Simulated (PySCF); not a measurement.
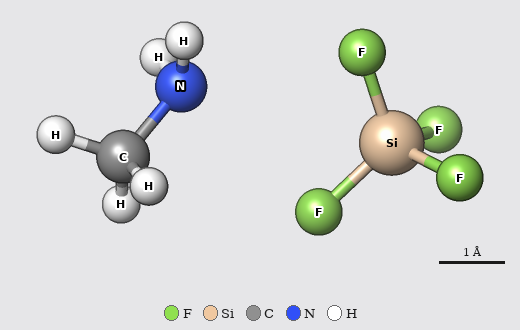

*The starting structure (ball-and-stick view, seen at a tilt).*

Bond lengths as drawn: C–H 1.09 to 1.11 Å, C–N 1.47 Å, F–Si 1.55 to 1.59 Å and H–N 1.00 to 1.02 Å.

Geometry relaxation of CH5F4NSi (part 1 of 2)

CH5F4NSi, SMILES F[Si](F)(F)F.CN, computed with PBE0-D3(BJ)/def2-SVPD geometry optimisation, gas phase (PySCF 2.14.0).

### The input
```
{"job": {"xc": "PBE0", "basis": "def2-SVPD", "d3": "d3bj", "grid": 2, "kind": "geom", "shake": 0.01}, "charge": 0, "multiplicity": 1, "parts": [{"atoms": "0-4", "charge": 0, "multiplicity": 1}, {"atoms": "5-11", "charge": 0, "multiplicity": 1}]}
F      1.269914    -0.618490    -0.668507
Si     0.197163     0.020700     0.317427
F      0.723018    -0.164000     1.768148
F     -0.066491     1.494359    -0.131880
F     -1.140892    -0.793378     0.206094
C      0.466731     3.851515     2.009989
N      1.246475     2.622927     2.191213
H      0.671638     4.234442     1.004750
H      0.705499     4.643928     2.756339
H     -0.591414     3.606440     2.107227
H      2.220632     2.813546     2.117603
H      1.080724     2.239140     3.121195
```

The first line tells a small driver script what to run in PySCF; the rest is the geometry in Å.

Machine: 1 CPU thread, shared host.

Launch command:
```bash
OMP_NUM_THREADS=1 python <driver script> task.json out
```

### Log
```
step   0  E = -783.92312288  max force = 0.029184
step   1  E = -783.92714803  max force = 0.002082
step   2  E = -783.92735531  max force = 0.001155
step   3  E = -783.92826062  max force = 0.004422
step   4  E = -783.92942176  max force = 0.008523
step   5  E = -783.93029672  max force = 0.007149
step   6  E = -783.93235727  max force = 0.005151
step   7  E = -783.93426387  max force = 0.011227
step   8  E = -783.93744099  max force = 0.036167
step   9  E = -783.91658476  max force = 0.061406
step  10  E = -783.94682358  max force = 0.028054
step  11  E = -783.92743634  max force = 0.035120
step  12  E = -783.94884712  max force = 0.017536
step  13  E = -783.95342364  max force = 0.015783
step  14  E = -783.95140051  max force = 0.015520
step  15  E = -783.95536168  max force = 0.007968
step  16  E = -783.95472569  max force = 0.013144
step  17  E = -783.95629584  max force = 0.001778
step  18  E = -783.95644013  max force = 0.001082
step  19  E = -783.95684028  max force = 0.001816
step  20  E = -783.95763971  max force = 0.003057
step  21  E = -783.95853054  max force = 0.004042
step  22  E = -783.95887956  max force = 0.002436
step  23  E = -783.95902838  max force = 0.001203
step  24  E = -783.95913532  max force = 0.001311
step  25  E = -783.95934342  max force = 0.003478
step  26  E = -783.95952064  max force = 0.003662
step  27  E = -783.95961963  max force = 0.001667
step  28  E = -783.95963840  max force = 0.000637
step  29  E = -783.95964256  max force = 0.000415
optimisation converged
```

### Trajectory as extended XYZ (Å, eV, eV/Å), 30 frames, from step=0 to step=29
```
12
Properties=species:S:1:pos:R:3:forces:R:3 step=0 energy=-21331.63471
F     1.2699   -0.6185   -0.6685    0.1708  -0.0594  -0.2198
Si    0.1972    0.0207    0.3174    0.5694  -0.2890  -0.8477
F     0.7230   -0.1640    1.7682    0.4962  -0.2038   1.5007
F    -0.0665    1.4944   -0.1319   -0.3228   0.9838  -0.3519
F    -1.1409   -0.7934    0.2061   -1.0038  -0.5226  -0.1392
C     0.4667    3.8515    2.0100    0.7119  -0.2695   0.4296
N     1.2465    2.6229    2.1912   -1.1295   0.1959   0.3474
H     0.6716    4.2344    1.0048   -0.1891   0.1262  -0.0715
H     0.7055    4.6439    2.7563   -0.0995  -0.1253  -0.2755
H    -0.5914    3.6064    2.1072   -0.2760   0.0472  -0.1443
H     2.2206    2.8136    2.1176    0.9434   0.1227  -0.0317
H     1.0807    2.2391    3.1212    0.1289  -0.0063  -0.1962
12
Properties=species:S:1:pos:R:3:forces:R:3 step=1 energy=-21331.74424
F     1.1971   -0.6174   -0.6882   -0.0049   0.0208   0.0228
Si    0.1058   -0.0259    0.3125   -0.0913  -0.0068  -0.1071
F     0.6216   -0.2080    1.8036    0.0050   0.0054   0.0723
F    -0.2262    1.4682   -0.1143    0.0141   0.0548   0.0711
F    -1.2519   -0.8553    0.1718    0.0265  -0.0692  -0.0122
C     0.5691    3.8656    2.0136   -0.0604  -0.0009  -0.0518
N     1.3833    2.6822    2.2117    0.1009   0.0093  -0.0065
H     0.7365    4.2594    1.0002   -0.0258  -0.0173   0.0359
H     0.7532    4.6846    2.7317    0.0084   0.0295   0.0142
H    -0.4957    3.5950    2.0812    0.0575   0.0112  -0.0299
H     2.3733    2.8999    2.1503   -0.0176  -0.0123  -0.0186
H     1.2311    2.2738    3.1277   -0.0124  -0.0247   0.0096
12
Properties=species:S:1:pos:R:3:forces:R:3 step=2 energy=-21331.74988
F     1.1958   -0.5944   -0.6787   -0.0047   0.0207   0.0032
Si    0.0920   -0.0245    0.3203   -0.0270  -0.0022  -0.0590
F     0.6038   -0.2158    1.8127   -0.0206   0.0120   0.0573
F    -0.2456    1.4752   -0.0837   -0.0249  -0.0020   0.0594
F    -1.2517   -0.8737    0.1632    0.0235  -0.0259  -0.0176
C     0.5772    3.8638    2.0051    0.0111  -0.0099   0.0031
N     1.3998    2.6842    2.2016    0.0254   0.0171   0.0105
H     0.7386    4.2588    0.9928    0.0013  -0.0005  -0.0085
H     0.7562    4.6852    2.7236    0.0057  -0.0048  -0.0063
H    -0.4844    3.5872    2.0711    0.0094  -0.0097  -0.0090
H     2.3887    2.9039    2.1386   -0.0003   0.0067  -0.0125
H     1.2477    2.2701    3.1159    0.0011  -0.0015  -0.0204
12
Properties=species:S:1:pos:R:3:forces:R:3 step=3 energy=-21331.77451
F     1.1886   -0.4443   -0.6130    0.0120   0.0599   0.0000
Si    0.0111   -0.0199    0.3735    0.2274  -0.0193   0.1746
F     0.4789   -0.2555    1.8799   -0.1007   0.0202  -0.0618
F    -0.4074    1.4886    0.0960   -0.1441  -0.1063  -0.0505
F    -1.2382   -0.9775    0.1054   -0.0294   0.0950  -0.0362
C     0.6357    3.8498    1.9501    0.1678  -0.0048   0.1245
N     1.5055    2.7003    2.1354   -0.2019  -0.0414   0.0008
H     0.7671    4.2531    0.9407    0.0694   0.0513  -0.1163
H     0.7873    4.6778    2.6716   -0.0088  -0.0856  -0.0538
H    -0.4097    3.5322    2.0143   -0.1234  -0.0598   0.0585
H     2.4851    2.9464    2.0666    0.0745   0.0426   0.0243
H     1.3586    2.2590    3.0388    0.0572   0.0483  -0.0640
12
Properties=species:S:1:pos:R:3:forces:R:3 step=4 energy=-21331.80611
F     1.1841   -0.1671   -0.4595   -0.0174   0.1001   0.0168
Si   -0.1039    0.0047    0.4612    0.4305  -0.0647   0.4109
F     0.2633   -0.3046    1.9884   -0.0941   0.0385  -0.2416
F    -0.7002    1.4742    0.3437   -0.1902  -0.1470  -0.1503
F    -1.1688   -1.0879   -0.0069   -0.1032   0.1633  -0.0238
C     0.7275    3.8094    1.8647    0.2560   0.0288   0.1986
N     1.6604    2.7043    2.0240   -0.4383  -0.1234  -0.0502
H     0.8172    4.2302    0.8597    0.1173   0.0855  -0.1729
H     0.8439    4.6388    2.5939    0.0004  -0.1377  -0.0785
H    -0.2959    3.4360    1.9335   -0.1805  -0.0910   0.1144
H     2.6256    2.9947    1.9503    0.1218   0.0518   0.0388
H     1.5327    2.2266    2.9120    0.0976   0.0960  -0.0623
12
Properties=species:S:1:pos:R:3:forces:R:3 step=5 energy=-21331.82992
F     1.1857    0.0040   -0.3660   -0.0490   0.0729   0.0249
Si   -0.1424    0.0318    0.5095    0.3666  -0.0307   0.3676
F     0.1746   -0.3199    2.0381   -0.0197   0.0391  -0.2229
F    -0.8587    1.4507    0.4463   -0.1291  -0.0815  -0.1576
F    -1.1055   -1.1055   -0.0606   -0.1089   0.1215  -0.0028
C     0.7686    3.7810    1.8264    0.1670   0.0345   0.1237
N     1.7036    2.6759    1.9579   -0.3478  -0.1364  -0.0556
H     0.8468    4.2155    0.8242    0.0842   0.0546  -0.1095
H     0.8937    4.6000    2.5638    0.0126  -0.1052  -0.0527
H    -0.2532    3.4021    1.9083   -0.1377  -0.0486   0.0862
H     2.6670    2.9744    1.8767    0.0828   0.0050   0.0140
H     1.5940    2.1925    2.8443    0.0791   0.0746  -0.0153
12
Properties=species:S:1:pos:R:3:forces:R:3 step=6 energy=-21331.88599
F     1.2193    0.2263   -0.2730    0.0881  -0.0873  -0.0864
Si   -0.1223    0.1106    0.5657   -0.0096   0.2649  -0.0702
F     0.1589   -0.2686    2.0847    0.0556  -0.0380   0.0997
F    -0.9969    1.4369    0.4721   -0.0157   0.1069   0.0406
F    -1.0147   -1.0444   -0.0813    0.0409  -0.1363   0.0118
C     0.7880    3.7226    1.8042   -0.2520   0.0647  -0.1662
N     1.6376    2.5523    1.8780    0.1884  -0.1029  -0.0409
H     0.8861    4.1802    0.8043   -0.0863  -0.0774   0.1609
H     0.9976    4.5021    2.5545    0.0570   0.0702   0.0790
H    -0.2612    3.4109    1.9284    0.0968   0.1128  -0.0749
H     2.6164    2.8112    1.7681   -0.1139  -0.1326  -0.0985
H     1.5692    2.1024    2.7828   -0.0495  -0.0450   0.1451
12
Properties=species:S:1:pos:R:3:forces:R:3 step=7 energy=-21331.93787
F     1.3049    0.2219   -0.3259    0.1329  -0.1108  -0.0826
Si   -0.0176    0.1734    0.5503   -0.2389   0.5773  -0.2676
F     0.2742   -0.1694    2.0682    0.0481  -0.2538   0.3935
F    -0.9171    1.4733    0.3592    0.0060   0.2917   0.0861
F    -0.9701   -0.9730   -0.0284    0.1564  -0.3359  -0.0066
C     0.7326    3.6990    1.8406   -0.4470   0.1108  -0.2967
N     1.4610    2.4490    1.8948    0.5413  -0.1139  -0.0870
H     0.8697    4.1524    0.8393   -0.1787  -0.1315   0.2797
H     1.0363    4.4421    2.5906    0.1100   0.1217   0.1330
H    -0.3444    3.4945    1.9927    0.2585   0.1288  -0.1657
H     2.4567    2.6252    1.7415   -0.2391  -0.1615  -0.1551
H     1.4201    2.0479    2.8237   -0.1495  -0.1229   0.1690
12
Properties=species:S:1:pos:R:3:forces:R:3 step=8 energy=-21332.02432
F     1.4545    0.5144   -0.2479    0.4694  -0.2768  -0.4768
Si    0.1319    0.4130    0.6287   -0.4856   1.6220  -0.0307
F     0.3719    0.0028    2.1319   -0.2017  -1.8598   1.2857
F    -0.9642    1.5325    0.3196   -0.3479   0.6779  -0.0881
F    -0.7262   -0.8058    0.0293    0.3584  -0.6871  -0.0994
C     0.6883    3.5751    1.8287   -0.6101   0.3065  -0.4482
N     1.1287    2.1890    1.8126    1.2016   0.4473  -0.2648
H     0.8737    4.0221    0.8315   -0.2712  -0.1147   0.3334
H     1.2020    4.1937    2.5736    0.1823   0.0221   0.1203
H    -0.3977    3.6141    2.0583    0.4077   0.0071  -0.2562
H     2.1139    2.1686    1.5193   -0.3596  -0.0119  -0.1268
H     1.1918    1.8446    2.7658   -0.3434  -0.1326   0.0516
12
Properties=species:S:1:pos:R:3:forces:R:3 step=9 energy=-21331.45680
F     1.5234    0.8596   -0.0439    1.6178  -1.5937  -2.8455
Si    0.1932    0.6345    0.8139   -2.8157  -0.5087  -1.5705
F     0.3529   -0.0790    2.2196    0.0993  -1.7671   1.7692
F    -1.0903    1.5324    0.4537   -1.0060   0.8421  -0.2106
F    -0.4437   -0.6392    0.0517    0.3493  -0.8368  -0.4557
C     0.7000    3.4900    1.7405   -0.8116   0.3797  -0.4005
N     0.9144    2.0432    1.6623    2.5371   2.7110   3.1576
H     0.8910    3.9377    0.7550   -0.1572  -0.0259   0.0853
H     1.3662    3.9695    2.4709    0.0843  -0.2416  -0.0370
H    -0.3424    3.7050    2.0390    0.2697  -0.1282  -0.1872
H     1.8276    1.8619    1.2278    0.1316   0.8897   0.5335
H     1.0692    1.6878    2.6076   -0.2986   0.2795   0.1615
12
Properties=species:S:1:pos:R:3:forces:R:3 step=10 energy=-21332.27964
F     1.4866    0.6670   -0.1371    0.7774  -0.5959  -1.0517
Si    0.1558    0.5176    0.7333   -0.6507   1.4426  -0.1805
F     0.3347   -0.0936    2.1860    0.0303  -1.2224   1.3107
F    -1.0304    1.5520    0.4237   -0.6375   0.5789  -0.1321
F    -0.5780   -0.7363    0.0352    0.1914  -0.5724  -0.2922
C     0.6939    3.5485    1.7728   -0.5020   0.2318  -0.2891
N     1.0491    2.1310    1.7207    1.0351   0.1436   0.6931
H     0.8682    4.0027    0.7871   -0.1365  -0.0423   0.0811
H     1.2805    4.1080    2.5166    0.0881  -0.1520  -0.0216
H    -0.3740    3.6605    2.0299    0.2371  -0.0971  -0.1432
H     2.0029    2.0309    1.3584   -0.2083   0.2240   0.0237
H     1.1389    1.7756    2.6729   -0.2246   0.0612   0.0017
12
Properties=species:S:1:pos:R:3:forces:R:3 step=11 energy=-21331.75208
F     1.3845    0.4099   -0.2820    0.6742   1.4167   0.7157
Si    0.1343    0.5424    0.7624    0.2586  -1.2570  -0.3931
F     0.1923   -0.3967    2.1099    0.6976   1.8060   0.8733
F    -1.0227    1.6598    0.5040    0.4441  -0.2776   0.2661
F    -0.5137   -0.7593    0.0382   -1.5224  -0.1606  -0.9674
C     0.6798    3.6174    1.7492    1.0102  -0.1717   0.9243
N     1.2249    2.2474    1.8114   -1.5764  -1.3378  -0.0754
H     0.7908    4.0448    0.7722    0.3374   0.1495  -0.8379
H     1.2165    4.2492    2.4924   -0.3286  -0.1118  -0.3754
H    -0.3764    3.6305    1.9468   -0.6818  -0.2411   0.3643
H     2.1629    2.1857    1.4566    0.5707   0.0612  -0.1650
H     1.2328    1.9132    2.7820    0.1163   0.1242  -0.3294
12
Properties=species:S:1:pos:R:3:forces:R:3 step=12 energy=-21332.33470
F     1.4381    0.5420   -0.1831   -0.2533  -0.0541   0.0434
Si    0.0892    0.4697    0.7229    0.9017   0.3178   0.2743
F     0.2699   -0.2417    2.1795   -0.0903   0.4357  -0.2945
F    -0.9979    1.6535    0.5345   -0.0897  -0.4466  -0.0510
F    -0.6380   -0.7739   -0.0373   -0.0877   0.4131   0.1025
C     0.6844    3.5702    1.7381    0.3043  -0.0205   0.2834
N     1.2242    2.2068    1.7903   -0.6937  -0.4692  -0.0896
H     0.8119    3.9982    0.7416    0.0837  -0.0559  -0.1660
H     1.1977    4.2157    2.4714   -0.1181   0.0473  -0.1345
H    -0.3863    3.5631    1.9483   -0.1072  -0.0836   0.1072
H     2.1802    2.1884    1.4499    0.0561  -0.1020  -0.0205
H     1.2380    1.8750    2.7533    0.0943   0.0181  -0.0547
12
Properties=species:S:1:pos:R:3:forces:R:3 step=13 energy=-21332.45923
F     1.5082    0.6287   -0.1868    0.2380  -0.0193  -0.2091
Si    0.1927    0.5986    0.7603   -0.4785   0.1203  -0.0323
F     0.3520   -0.1231    2.2015   -0.0807  -0.7592   0.4139
F    -0.9920    1.6637    0.4947   -0.4526   0.3677  -0.1672
F    -0.5804   -0.6276    0.0149    0.1712  -0.1661  -0.0233
C     0.6574    3.4924    1.7350   -0.2969   0.1837  -0.2544
N     1.0764    2.0846    1.7735    0.8116   0.6131  -0.0669
H     0.8067    3.8993    0.7238   -0.0787  -0.1326   0.1125
H     1.2224    4.1137    2.4440    0.0814  -0.1532  -0.0018
H    -0.4112    3.5604    1.9777    0.1090  -0.0407  -0.0530
H     2.0273    2.0101    1.4050    0.0182   0.0834   0.2196
H     1.1242    1.7698    2.7385   -0.0420  -0.0970   0.0619
12
Properties=species:S:1:pos:R:3:forces:R:3 step=14 energy=-21332.40418
F     1.4323    0.7420   -0.1500    0.1486  -0.2953  -0.7981
Si    0.1056    0.6241    0.7822    0.6285  -0.2458   0.0424
F     0.2747   -0.1480    2.2068   -0.2084  -0.0944   0.1747
F    -1.1486    1.6241    0.5480    0.3402   0.3578   0.3501
F    -0.5571   -0.6300   -0.0196   -0.0524  -0.1044  -0.0370
C     0.7040    3.4644    1.7011    0.1322   0.1711   0.1471
N     1.2055    2.0841    1.7795   -0.7628   0.5040   0.2125
H     0.8322    3.8490    0.6834   -0.0067  -0.0773  -0.0377
H     1.2409    4.1239    2.3979   -0.0018  -0.0035  -0.0475
H    -0.3636    3.4819    1.9369   -0.0191  -0.0274   0.0326
H     2.1634    2.0484    1.4339   -0.1351  -0.1789  -0.1046
H     1.2435    1.7780    2.7491   -0.0631  -0.0059   0.0655
12
Properties=species:S:1:pos:R:3:forces:R:3 step=15 energy=-21332.51197
F     1.4460    0.6768   -0.2018   -0.0316   0.0007  -0.0413
Si    0.1364    0.5860    0.7701    0.3703   0.0676   0.1366
F     0.2858   -0.2003    2.1975   -0.0125   0.2027  -0.1047
F    -1.0662    1.6632    0.5775    0.1282  -0.0944   0.0653
F    -0.5643   -0.6535   -0.0272   -0.0967   0.1152   0.0338
C     0.6848    3.5001    1.7081    0.0465   0.0422   0.0894
N     1.1663    2.1203    1.7971   -0.2370  -0.4097  -0.1076
H     0.8193    3.8666    0.6865   -0.0212   0.0038  -0.0661
H     1.2333    4.1503    2.4026   -0.0114   0.0527  -0.0383
H    -0.3816    3.5210    1.9425   -0.0570   0.0496   0.0352
H     2.1219    2.0590    1.4506   -0.0062  -0.0459  -0.0204
H     1.1989    1.8083    2.7660   -0.0713   0.0155   0.0181
```

Run time: the PBE0-D3(BJ)/def2-SVPD geometry optimisation behind this (12 atoms in its input) took 8.8 min on one thread of Intel Xeon Platinum 8488C, with a peak memory of 0.92 GiB. The machine was shared, so the time is rough.
